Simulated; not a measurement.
# Where F sits on Ni(111)

F atoms on one face of a Ni(111) slab of four planes, one for every four atoms of the outermost plane. The atoms were relaxed with PBE. Deeper planes are drawn paler.

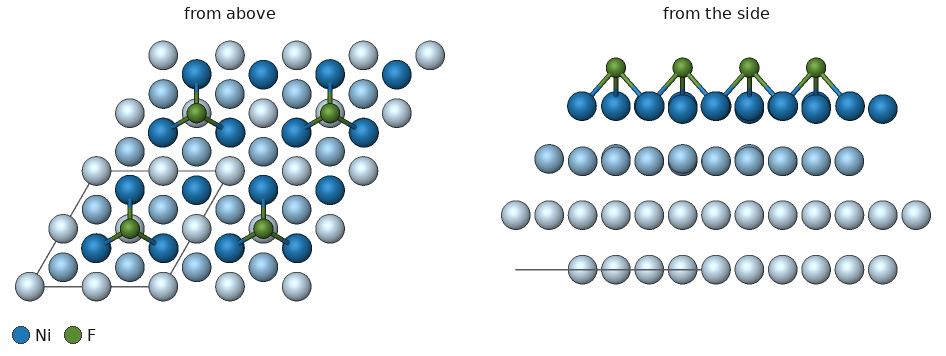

Each F sits in a hollow between three atoms, 1.46 Å above the outermost plane of Ni, with F–Ni distances of 2.05 Å. No atom of the second plane lies below it, which makes it the fcc hollow. Whether another site would be lower in energy isn't told by this run.

Cost of the run (relaxation of atoms and DOS, PBE, spin-polarised, Ni16F, 17 atoms, k-mesh 6×6×1, cutoff 420 eV): 7.7 min of wall time on 4 threads of Arm Neoverse V1, shared host.
